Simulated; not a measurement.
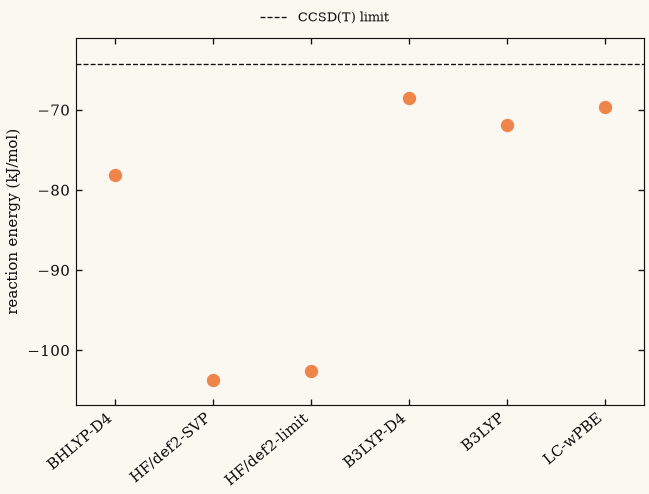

Electronic reaction energy of CH₇AlSi₂ ([AlH2][SiH]1C[SiH2]1) + CH₅NS (NCS) → CH₆AlNS (NC[S][AlH2]) + CH₆Si₂ (C1[SiH2][SiH2]1) (SMILES in brackets) at several levels (functionals in def2-TZVPP unless a basis is named), isolated molecules at PBE0-D4 triple-zeta geometries, minima by their frequencies, no zero-point or thermal terms. The line is frozen-core CCSD(T) at the basis limit (MP2 extrapolated from triple and quadruple zeta, plus CCSD(T) less MP2 in a smaller set). No dispersion term is added to B3LYP and LC-wPBE. The distance of HF/def2-SVP to the limit includes basis error.

**What range do the values span, the line included?**

From −103.7 kJ/mol (HF/def2-SVP) to −64.2 kJ/mol (CCSD(T) limit).

**Which level comes closest to the line (CCSD(T) limit), and which misses most?**

Closest B3LYP-D4 (−68.6 kJ/mol), against −64.2 kJ/mol; farthest HF/def2-SVP (−103.7 kJ/mol).

Known limits of this run: one conformer of each flexible molecule.
